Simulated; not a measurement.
**Run report: ZrH$_{3}$Cl$_{2}$O$_{2}$F, molecular dynamics (part 1 of 4)**

ZrH$_{3}$Cl$_{2}$O$_{2}$F, computed with RKS r2SCAN-D4/def2-SVP.

It belongs to a series of runs on one base structure; here: dynamics from the highest image of the converged band.

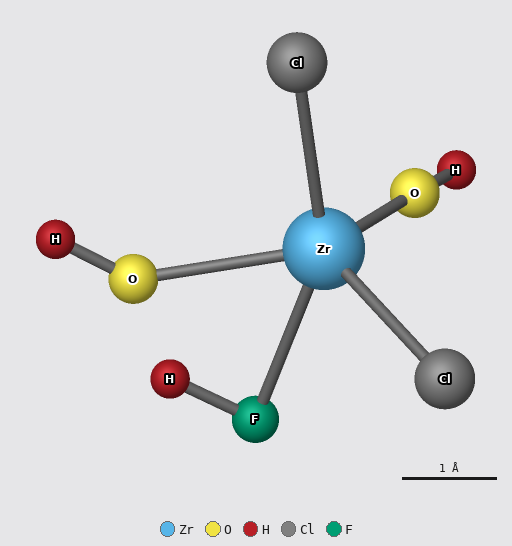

**Figure 1.** The structure as given in the input (ball-and-stick view, seen at a tilt). Sticks mark near contacts. Bond lengths as drawn: Cl–Zr 2.36 to 2.37 Å, F–H 1.05 Å, F–Zr 2.28 Å, H–O 0.96 Å and O–Zr 1.89 to 2.06 Å.

### Key numbers

| quantity | value |
| --- | --- |
| outcome | finished |
| mean temperature over the second half | 159 K |
| trajectory | 120 steps, 60 fs |
| ensemble | nve |
| temperature in the input | 300.0 K |
| time step | 0.5 fs |
| potential energy (last step) | −33177.0977 eV |
| mean-field energy (last step) | −33177.0362 eV |
| largest force (length of the vector) (last step) | 1.475 eV/Å |
| hardware | 4 threads of Arm Neoverse V2, 24 GiB of memory available, shared host |
| wall time | 7 min (CPU time 27 min) |
| peak memory | 0.23 GiB |

So short a trajectory is not equilibrated.

### Input file
```yaml
crystal:
  periodic: [false, false, false]
  atoms:
    - { symbol: Zr, position_ang: [-0.002549, 0.138769, 0.004034] }
    - { symbol: O, position_ang: [-0.270341, 0.164404, 2.043516] }
    - { symbol: H, position_ang: [-0.671385, -0.367977, 2.738399] }
    - { symbol: O, position_ang: [1.683252, -0.325587, -0.72305] }
    - { symbol: H, position_ang: [2.573526, -0.514317, -1.029217] }
    - { symbol: Cl, position_ang: [-1.164353, 1.709169, -1.325368] }
    - { symbol: Cl, position_ang: [-1.264653, -1.850152, -0.24892] }
    - { symbol: F, position_ang: [0.968868, 1.818993, 1.19767] }
    - { symbol: H, position_ang: [0.492432, 1.266997, 1.956737] }
basis:
  gaussian: { orbitals: def2-SVP }
hamiltonian:
  xc: r2scan
  dispersion: d4
md:
  timestep: 0.5
  n_steps: 120
  ensemble: nve
  temperature: 300.0
  initial_velocities: maxwell_boltzmann
  seed: 10670
```

Command:
```bash
dft run input.yaml --threads 4 --pin off --max-ram 5120MiB --backend cpu --events-out ev --progress --plain --runs-dir out
```

### What the program printed
```
Engine: dft, aarch64-unknown-linux-gnu
Functional definition: r2SCAN
  parameter k0 = 0.174
  parameter k1 = 0.065
  parameter a1 = 4.9479
  exchange = r2scan_x(k0 = k0, k1 = k1, a1 = a1)
  correlation = r2scan_c
1276 factors; their error is unknown
mean field evaluation 1: about -33166.6867 eV, gradient 7.8e1 eV
mean field evaluation 2: about -33029.7198 eV, gradient 2.5e2 eV
mean field evaluation 4: about -33176.0692 eV, gradient 2.3e1 eV
mean field evaluation 8: about -33177.2208 eV, gradient 1.6e-1 eV
mean field evaluation 16: about -33177.1723 eV, gradient 2.8e-4 eV
mean field -33177.17233537 eV, -1219.2385950296 hartree, gradient 3.3e-5 eV, S^2 0.000000; 0 other end points of the search recorded, 0 dependent functions left out
the calculation of the forces begins
reference -33177.17237060 eV, -1219.2385963245 hartree; 37, 37 occupied and 87, 87 virtual orbitals, 1276 factors
md step     0: t =     0.00 fs  T =   300.0 K  F+E_penalty+E_count = -33177.23431162 eV  E_kin = 0.271446 eV  conserved = -33176.96286562 eV  (30 SCF iters)
these checks for a lower state are left out or cut short: starts, cluster_reference, orbital_swaps, neighbouring_geometries, increment
1276 factors; their error is unknown
mean field -33177.16135385 eV, -1219.2381914662 hartree, gradient 2.7e-5 eV, S^2 0.000000; 0 other end points of the search recorded, 0 dependent functions left out
the calculation of the forces begins
reference -33177.16138907 eV, -1219.2381927606 hartree; 37, 37 occupied and 87, 87 virtual orbitals, 1276 factors
md step     1: t =     0.50 fs  T =   288.3 K  F+E_penalty+E_count = -33177.22328819 eV  E_kin = 0.260829 eV  conserved = -33176.96245878 eV  (34 SCF iters, 3 dispersion substeps)
[... from here on the SCF iterations and repeated set-up lines of each step are left out, up to the last step ...]
md step     2: t =     1.00 fs  T =   259.0 K  F+E_penalty+E_count = -33177.19608518 eV  E_kin = 0.234349 eV  conserved = -33176.96173585 eV  (33 SCF iters, 3 dispersion substeps)
md step     3: t =     1.50 fs  T =   223.9 K  F+E_penalty+E_count = -33177.16365959 eV  E_kin = 0.202626 eV  conserved = -33176.96103358 eV  (35 SCF iters, 3 dispersion substeps)
md step     4: t =     2.00 fs  T =   194.9 K  F+E_penalty+E_count = -33177.13692465 eV  E_kin = 0.176333 eV  conserved = -33176.96059161 eV  (35 SCF iters, 3 dispersion substeps)
md step     5: t =     2.50 fs  T =   179.4 K  F+E_penalty+E_count = -33177.12284383 eV  E_kin = 0.162322 eV  conserved = -33176.96052189 eV  (34 SCF iters, 3 dispersion substeps)
md step     6: t =     3.00 fs  T =   178.7 K  F+E_penalty+E_count = -33177.12254243 eV  E_kin = 0.161727 eV  conserved = -33176.96081577 eV  (36 SCF iters, 3 dispersion substeps)
md step     7: t =     3.50 fs  T =   187.9 K  F+E_penalty+E_count = -33177.13141791 eV  E_kin = 0.170058 eV  conserved = -33176.96135983 eV  (36 SCF iters, 3 dispersion substeps)
md step     8: t =     4.00 fs  T =   197.9 K  F+E_penalty+E_count = -33177.14101809 eV  E_kin = 0.179072 eV  conserved = -33176.96194653 eV  (35 SCF iters, 3 dispersion substeps)
md step     9: t =     4.50 fs  T =   199.1 K  F+E_penalty+E_count = -33177.14246028 eV  E_kin = 0.180171 eV  conserved = -33176.96228920 eV  (34 SCF iters, 3 dispersion substeps)
md step    10: t =     5.00 fs  T =   186.6 K  F+E_penalty+E_count = -33177.13097234 eV  E_kin = 0.168863 eV  conserved = -33176.96210927 eV  (35 SCF iters, 3 dispersion substeps)
md step    11: t =     5.50 fs  T =   164.2 K  F+E_penalty+E_count = -33177.10997327 eV  E_kin = 0.148608 eV  conserved = -33176.96136477 eV  (34 SCF iters, 3 dispersion substeps)
md step    12: t =     6.00 fs  T =   144.5 K  F+E_penalty+E_count = -33177.09124961 eV  E_kin = 0.130774 eV  conserved = -33176.96047610 eV  (34 SCF iters, 3 dispersion substeps)
md step    13: t =     6.50 fs  T =   141.6 K  F+E_penalty+E_count = -33177.08831678 eV  E_kin = 0.128164 eV  conserved = -33176.96015295 eV  (33 SCF iters, 3 dispersion substeps)
md step    14: t =     7.00 fs  T =   160.5 K  F+E_penalty+E_count = -33177.10598061 eV  E_kin = 0.145235 eV  conserved = -33176.96074555 eV  (34 SCF iters, 3 dispersion substeps)
md step    15: t =     7.50 fs  T =   191.7 K  F+E_penalty+E_count = -33177.13533882 eV  E_kin = 0.173485 eV  conserved = -33176.96185429 eV  (34 SCF iters, 3 dispersion substeps)
md step    16: t =     8.00 fs  T =   217.5 K  F+E_penalty+E_count = -33177.15957125 eV  E_kin = 0.196826 eV  conserved = -33176.96274508 eV  (34 SCF iters, 3 dispersion substeps)
md step    17: t =     8.50 fs  T =   223.1 K  F+E_penalty+E_count = -33177.16482437 eV  E_kin = 0.201840 eV  conserved = -33176.96298428 eV  (31 SCF iters, 3 dispersion substeps)
md step    18: t =     9.00 fs  T =   203.9 K  F+E_penalty+E_count = -33177.14709513 eV  E_kin = 0.184503 eV  conserved = -33176.96259233 eV  (34 SCF iters, 3 dispersion substeps)
md step    19: t =     9.50 fs  T =   166.4 K  F+E_penalty+E_count = -33177.11235816 eV  E_kin = 0.150533 eV  conserved = -33176.96182510 eV  (34 SCF iters, 3 dispersion substeps)
md step    20: t =    10.00 fs  T =   123.5 K  F+E_penalty+E_count = -33177.07274281 eV  E_kin = 0.111766 eV  conserved = -33176.96097646 eV  (33 SCF iters, 3 dispersion substeps)
md step    21: t =    10.50 fs  T =    90.0 K  F+E_penalty+E_count = -33177.04177122 eV  E_kin = 0.081452 eV  conserved = -33176.96031893 eV  (33 SCF iters, 3 dispersion substeps)
md step    22: t =    11.00 fs  T =    77.1 K  F+E_penalty+E_count = -33177.02986135 eV  E_kin = 0.069775 eV  conserved = -33176.96008636 eV  (35 SCF iters, 3 dispersion substeps)
md step    23: t =    11.50 fs  T =    88.7 K  F+E_penalty+E_count = -33177.04062214 eV  E_kin = 0.080218 eV  conserved = -33176.96040409 eV  (34 SCF iters, 3 dispersion substeps)
md step    24: t =    12.00 fs  T =   119.2 K  F+E_penalty+E_count = -33177.06902546 eV  E_kin = 0.107829 eV  conserved = -33176.96119691 eV  (34 SCF iters, 3 dispersion substeps)
md step    25: t =    12.50 fs  T =   155.4 K  F+E_penalty+E_count = -33177.10278456 eV  E_kin = 0.140632 eV  conserved = -33176.96215267 eV  (34 SCF iters, 3 dispersion substeps)
md step    26: t =    13.00 fs  T =   181.8 K  F+E_penalty+E_count = -33177.12731379 eV  E_kin = 0.164499 eV  conserved = -33176.96281460 eV  (34 SCF iters, 3 dispersion substeps)
md step    27: t =    13.50 fs  T =   187.9 K  F+E_penalty+E_count = -33177.13277483 eV  E_kin = 0.169985 eV  conserved = -33176.96278952 eV  (34 SCF iters, 3 dispersion substeps)
md step    28: t =    14.00 fs  T =   174.5 K  F+E_penalty+E_count = -33177.11988544 eV  E_kin = 0.157847 eV  conserved = -33176.96203797 eV  (34 SCF iters, 3 dispersion substeps)
md step    29: t =    14.50 fs  T =   153.7 K  F+E_penalty+E_count = -33177.10014187 eV  E_kin = 0.139085 eV  conserved = -33176.96105681 eV  (34 SCF iters, 3 dispersion substeps)
md step    30: t =    15.00 fs  T =   141.0 K  F+E_penalty+E_count = -33177.08815810 eV  E_kin = 0.127556 eV  conserved = -33176.96060218 eV  (34 SCF iters, 3 dispersion substeps)
md step    31: t =    15.50 fs  T =   143.2 K  F+E_penalty+E_count = -33177.09057786 eV  E_kin = 0.129580 eV  conserved = -33176.96099811 eV  (34 SCF iters, 3 dispersion substeps)
md step    32: t =    16.00 fs  T =   154.2 K  F+E_penalty+E_count = -33177.10137592 eV  E_kin = 0.139555 eV  conserved = -33176.96182050 eV  (33 SCF iters, 3 dispersion substeps)
md step    33: t =    16.50 fs  T =   160.8 K  F+E_penalty+E_count = -33177.10792103 eV  E_kin = 0.145540 eV  conserved = -33176.96238136 eV  (33 SCF iters, 3 dispersion substeps)
md step    34: t =    17.00 fs  T =   153.4 K  F+E_penalty+E_count = -33177.10114596 eV  E_kin = 0.138804 eV  conserved = -33176.96234183 eV  (33 SCF iters, 3 dispersion substeps)
md step    35: t =    17.50 fs  T =   131.7 K  F+E_penalty+E_count = -33177.08100321 eV  E_kin = 0.119193 eV  conserved = -33176.96181004 eV  (33 SCF iters, 3 dispersion substeps)
md step    36: t =    18.00 fs  T =   104.0 K  F+E_penalty+E_count = -33177.05523488 eV  E_kin = 0.094138 eV  conserved = -33176.96109730 eV  (32 SCF iters, 3 dispersion substeps)
md step    37: t =    18.50 fs  T =    82.0 K  F+E_penalty+E_count = -33177.03471762 eV  E_kin = 0.074215 eV  conserved = -33176.96050295 eV  (35 SCF iters, 3 dispersion substeps)
md step    38: t =    19.00 fs  T =    75.7 K  F+E_penalty+E_count = -33177.02869704 eV  E_kin = 0.068466 eV  conserved = -33176.96023139 eV  (35 SCF iters, 3 dispersion substeps)
md step    39: t =    19.50 fs  T =    89.6 K  F+E_penalty+E_count = -33177.04142849 eV  E_kin = 0.081053 eV  conserved = -33176.96037516 eV  (34 SCF iters, 3 dispersion substeps)
md step    40: t =    20.00 fs  T =   121.3 K  F+E_penalty+E_count = -33177.07063771 eV  E_kin = 0.109722 eV  conserved = -33176.96091601 eV  (35 SCF iters, 3 dispersion substeps)
md step    41: t =    20.50 fs  T =   161.5 K  F+E_penalty+E_count = -33177.10785486 eV  E_kin = 0.146128 eV  conserved = -33176.96172648 eV  (33 SCF iters, 3 dispersion substeps)
md step    42: t =    21.00 fs  T =   196.7 K  F+E_penalty+E_count = -33177.14059032 eV  E_kin = 0.178022 eV  conserved = -33176.96256799 eV  (34 SCF iters, 3 dispersion substeps)
md step    43: t =    21.50 fs  T =   213.5 K  F+E_penalty+E_count = -33177.15629098 eV  E_kin = 0.193185 eV  conserved = -33176.96310573 eV  (34 SCF iters, 3 dispersion substeps)
md step    44: t =    22.00 fs  T =   204.0 K  F+E_penalty+E_count = -33177.14763594 eV  E_kin = 0.184623 eV  conserved = -33176.96301285 eV  (33 SCF iters, 3 dispersion substeps)
md step    45: t =    22.50 fs  T =   171.4 K  F+E_penalty+E_count = -33177.11732400 eV  E_kin = 0.155106 eV  conserved = -33176.96221838 eV  (34 SCF iters, 3 dispersion substeps)
md step    46: t =    23.00 fs  T =   129.9 K  F+E_penalty+E_count = -33177.07863473 eV  E_kin = 0.117510 eV  conserved = -33176.96112450 eV  (34 SCF iters, 3 dispersion substeps)
md step    47: t =    23.50 fs  T =    97.9 K  F+E_penalty+E_count = -33177.04899232 eV  E_kin = 0.088581 eV  conserved = -33176.96041136 eV  (33 SCF iters, 3 dispersion substeps)
md step    48: t =    24.00 fs  T =    87.6 K  F+E_penalty+E_count = -33177.03975533 eV  E_kin = 0.079292 eV  conserved = -33176.96046327 eV  (33 SCF iters, 3 dispersion substeps)
md step    49: t =    24.50 fs  T =    98.7 K  F+E_penalty+E_count = -33177.05041953 eV  E_kin = 0.089327 eV  conserved = -33176.96109290 eV  (34 SCF iters, 3 dispersion substeps)
md step    50: t =    25.00 fs  T =   120.9 K  F+E_penalty+E_count = -33177.07121708 eV  E_kin = 0.109374 eV  conserved = -33176.96184264 eV  (34 SCF iters, 3 dispersion substeps)
md step    51: t =    25.50 fs  T =   141.2 K  F+E_penalty+E_count = -33177.09008442 eV  E_kin = 0.127743 eV  conserved = -33176.96234188 eV  (33 SCF iters, 3 dispersion substeps)
md step    52: t =    26.00 fs  T =   150.5 K  F+E_penalty+E_count = -33177.09862361 eV  E_kin = 0.136206 eV  conserved = -33176.96241781 eV  (34 SCF iters, 3 dispersion substeps)
md step    53: t =    26.50 fs  T =   146.8 K  F+E_penalty+E_count = -33177.09495015 eV  E_kin = 0.132847 eV  conserved = -33176.96210320 eV  (34 SCF iters, 3 dispersion substeps)
md step    54: t =    27.00 fs  T =   134.4 K  F+E_penalty+E_count = -33177.08323274 eV  E_kin = 0.121633 eV  conserved = -33176.96159978 eV  (34 SCF iters, 3 dispersion substeps)
md step    55: t =    27.50 fs  T =   121.0 K  F+E_penalty+E_count = -33177.07061267 eV  E_kin = 0.109441 eV  conserved = -33176.96117129 eV  (32 SCF iters, 3 dispersion substeps)
md step    56: t =    28.00 fs  T =   112.9 K  F+E_penalty+E_count = -33177.06317354 eV  E_kin = 0.102157 eV  conserved = -33176.96101638 eV  (34 SCF iters, 3 dispersion substeps)
md step    57: t =    28.50 fs  T =   112.4 K  F+E_penalty+E_count = -33177.06288937 eV  E_kin = 0.101695 eV  conserved = -33176.96119455 eV  (34 SCF iters, 3 dispersion substeps)
md step    58: t =    29.00 fs  T =   116.2 K  F+E_penalty+E_count = -33177.06673993 eV  E_kin = 0.105127 eV  conserved = -33176.96161319 eV  (34 SCF iters, 3 dispersion substeps)
md step    59: t =    29.50 fs  T =   117.4 K  F+E_penalty+E_count = -33177.06824920 eV  E_kin = 0.106204 eV  conserved = -33176.96204540 eV  (35 SCF iters, 3 dispersion substeps)
md step    60: t =    30.00 fs  T =   109.3 K  F+E_penalty+E_count = -33177.06111985 eV  E_kin = 0.098939 eV  conserved = -33176.96218095 eV  (35 SCF iters, 3 dispersion substeps)
md step    61: t =    30.50 fs  T =    90.9 K  F+E_penalty+E_count = -33177.04399306 eV  E_kin = 0.082221 eV  conserved = -33176.96177241 eV  (34 SCF iters, 3 dispersion substeps)
md step    62: t =    31.00 fs  T =    69.6 K  F+E_penalty+E_count = -33177.02389138 eV  E_kin = 0.062990 eV  conserved = -33176.96090176 eV  (35 SCF iters, 3 dispersion substeps)
md step    63: t =    31.50 fs  T =    60.1 K  F+E_penalty+E_count = -33177.01446868 eV  E_kin = 0.054341 eV  conserved = -33176.96012750 eV  (35 SCF iters, 3 dispersion substeps)
md step    64: t =    32.00 fs  T =    74.4 K  F+E_penalty+E_count = -33177.02743075 eV  E_kin = 0.067303 eV  conserved = -33176.96012799 eV  (34 SCF iters, 3 dispersion substeps)
md step    65: t =    32.50 fs  T =   112.3 K  F+E_penalty+E_count = -33177.06265255 eV  E_kin = 0.101627 eV  conserved = -33176.96102583 eV  (33 SCF iters, 3 dispersion substeps)
md step    66: t =    33.00 fs  T =   159.4 K  F+E_penalty+E_count = -33177.10646821 eV  E_kin = 0.144231 eV  conserved = -33176.96223756 eV  (33 SCF iters, 3 dispersion substeps)
md step    67: t =    33.50 fs  T =   195.8 K  F+E_penalty+E_count = -33177.14019448 eV  E_kin = 0.177139 eV  conserved = -33176.96305507 eV  (33 SCF iters, 3 dispersion substeps)
md step    68: t =    34.00 fs  T =   207.4 K  F+E_penalty+E_count = -33177.15084797 eV  E_kin = 0.187683 eV  conserved = -33176.96316456 eV  (33 SCF iters, 3 dispersion substeps)
md step    69: t =    34.50 fs  T =   192.0 K  F+E_penalty+E_count = -33177.13636944 eV  E_kin = 0.173724 eV  conserved = -33176.96264517 eV  (34 SCF iters, 3 dispersion substeps)
md step    70: t =    35.00 fs  T =   158.1 K  F+E_penalty+E_count = -33177.10477365 eV  E_kin = 0.143027 eV  conserved = -33176.96174703 eV  (34 SCF iters, 3 dispersion substeps)
md step    71: t =    35.50 fs  T =   121.0 K  F+E_penalty+E_count = -33177.07022596 eV  E_kin = 0.109447 eV  conserved = -33176.96077922 eV  (33 SCF iters, 3 dispersion substeps)
md step    72: t =    36.00 fs  T =    97.1 K  F+E_penalty+E_count = -33177.04793832 eV  E_kin = 0.087842 eV  conserved = -33176.96009593 eV  (32 SCF iters, 3 dispersion substeps)
md step    73: t =    36.50 fs  T =    97.8 K  F+E_penalty+E_count = -33177.04850284 eV  E_kin = 0.088490 eV  conserved = -33176.96001248 eV  (34 SCF iters, 3 dispersion substeps)
md step    74: t =    37.00 fs  T =   124.3 K  F+E_penalty+E_count = -33177.07311239 eV  E_kin = 0.112490 eV  conserved = -33176.96062245 eV  (31 SCF iters, 3 dispersion substeps)
md step    75: t =    37.50 fs  T =   166.5 K  F+E_penalty+E_count = -33177.11230432 eV  E_kin = 0.150623 eV  conserved = -33176.96168150 eV  (35 SCF iters, 3 dispersion substeps)
md step    76: t =    38.00 fs  T =   206.8 K  F+E_penalty+E_count = -33177.14981208 eV  E_kin = 0.187117 eV  conserved = -33176.96269486 eV  (33 SCF iters, 3 dispersion substeps)
md step    77: t =    38.50 fs  T =   228.8 K  F+E_penalty+E_count = -33177.17018920 eV  E_kin = 0.207043 eV  conserved = -33176.96314661 eV  (33 SCF iters, 3 dispersion substeps)
md step    78: t =    39.00 fs  T =   225.4 K  F+E_penalty+E_count = -33177.16670189 eV  E_kin = 0.203945 eV  conserved = -33176.96275737 eV  (34 SCF iters, 3 dispersion substeps)
md step    79: t =    39.50 fs  T =   203.0 K  F+E_penalty+E_count = -33177.14540090 eV  E_kin = 0.183678 eV  conserved = -33176.96172261 eV  (33 SCF iters, 3 dispersion substeps)
md step    80: t =    40.00 fs  T =   178.1 K  F+E_penalty+E_count = -33177.12184847 eV  E_kin = 0.161113 eV  conserved = -33176.96073565 eV  (33 SCF iters, 3 dispersion substeps)
md step    81: t =    40.50 fs  T =   165.9 K  F+E_penalty+E_count = -33177.11065869 eV  E_kin = 0.150150 eV  conserved = -33176.96050907 eV  (33 SCF iters, 3 dispersion substeps)
md step    82: t =    41.00 fs  T =   170.2 K  F+E_penalty+E_count = -33177.11509013 eV  E_kin = 0.153981 eV  conserved = -33176.96110870 eV  (34 SCF iters, 3 dispersion substeps)
md step    83: t =    41.50 fs  T =   181.4 K  F+E_penalty+E_count = -33177.12602710 eV  E_kin = 0.164097 eV  conserved = -33176.96193000 eV  (34 SCF iters, 3 dispersion substeps)
md step    84: t =    42.00 fs  T =   186.1 K  F+E_penalty+E_count = -33177.13069383 eV  E_kin = 0.168350 eV  conserved = -33176.96234371 eV  (34 SCF iters, 3 dispersion substeps)
md step    85: t =    42.50 fs  T =   176.8 K  F+E_penalty+E_count = -33177.12213436 eV  E_kin = 0.159967 eV  conserved = -33176.96216687 eV  (34 SCF iters, 3 dispersion substeps)
md step    86: t =    43.00 fs  T =   155.6 K  F+E_penalty+E_count = -33177.10242146 eV  E_kin = 0.140826 eV  conserved = -33176.96159529 eV  (33 SCF iters, 3 dispersion substeps)
md step    87: t =    43.50 fs  T =   131.6 K  F+E_penalty+E_count = -33177.08001736 eV  E_kin = 0.119079 eV  conserved = -33176.96093788 eV  (34 SCF iters, 3 dispersion substeps)
md step    88: t =    44.00 fs  T =   115.6 K  F+E_penalty+E_count = -33177.06503397 eV  E_kin = 0.104580 eV  conserved = -33176.96045428 eV  (34 SCF iters, 3 dispersion substeps)
md step    89: t =    44.50 fs  T =   115.7 K  F+E_penalty+E_count = -33177.06502803 eV  E_kin = 0.104719 eV  conserved = -33176.96030953 eV  (34 SCF iters, 3 dispersion substeps)
md step    90: t =    45.00 fs  T =   134.5 K  F+E_penalty+E_count = -33177.08226251 eV  E_kin = 0.121697 eV  conserved = -33176.96056566 eV  (34 SCF iters, 3 dispersion substeps)
md step    91: t =    45.50 fs  T =   167.5 K  F+E_penalty+E_count = -33177.11269111 eV  E_kin = 0.151518 eV  conserved = -33176.96117301 eV  (35 SCF iters, 3 dispersion substeps)
md step    92: t =    46.00 fs  T =   204.3 K  F+E_penalty+E_count = -33177.14682303 eV  E_kin = 0.184860 eV  conserved = -33176.96196267 eV  (34 SCF iters, 3 dispersion substeps)
md step    93: t =    46.50 fs  T =   232.0 K  F+E_penalty+E_count = -33177.17254137 eV  E_kin = 0.209889 eV  conserved = -33176.96265255 eV  (32 SCF iters, 3 dispersion substeps)
md step    94: t =    47.00 fs  T =   239.6 K  F+E_penalty+E_count = -33177.17966900 eV  E_kin = 0.216769 eV  conserved = -33176.96289996 eV  (34 SCF iters, 3 dispersion substeps)
md step    95: t =    47.50 fs  T =   224.1 K  F+E_penalty+E_count = -33177.16522301 eV  E_kin = 0.202746 eV  conserved = -33176.96247713 eV  (34 SCF iters, 3 dispersion substeps)
md step    96: t =    48.00 fs  T =   193.4 K  F+E_penalty+E_count = -33177.13653835 eV  E_kin = 0.174998 eV  conserved = -33176.96154055 eV  (34 SCF iters, 3 dispersion substeps)
md step    97: t =    48.50 fs  T =   163.3 K  F+E_penalty+E_count = -33177.10845088 eV  E_kin = 0.147758 eV  conserved = -33176.96069316 eV  (34 SCF iters, 3 dispersion substeps)
md step    98: t =    49.00 fs  T =   147.7 K  F+E_penalty+E_count = -33177.09416287 eV  E_kin = 0.133637 eV  conserved = -33176.96052627 eV  (34 SCF iters, 3 dispersion substeps)
md step    99: t =    49.50 fs  T =   149.8 K  F+E_penalty+E_count = -33177.09658815 eV  E_kin = 0.135554 eV  conserved = -33176.96103427 eV  (34 SCF iters, 3 dispersion substeps)
md step   100: t =    50.00 fs  T =   162.0 K  F+E_penalty+E_count = -33177.10830388 eV  E_kin = 0.146618 eV  conserved = -33176.96168580 eV  (34 SCF iters, 3 dispersion substeps)
md step   101: t =    50.50 fs  T =   173.7 K  F+E_penalty+E_count = -33177.11918591 eV  E_kin = 0.157161 eV  conserved = -33176.96202443 eV  (33 SCF iters, 3 dispersion substeps)
```
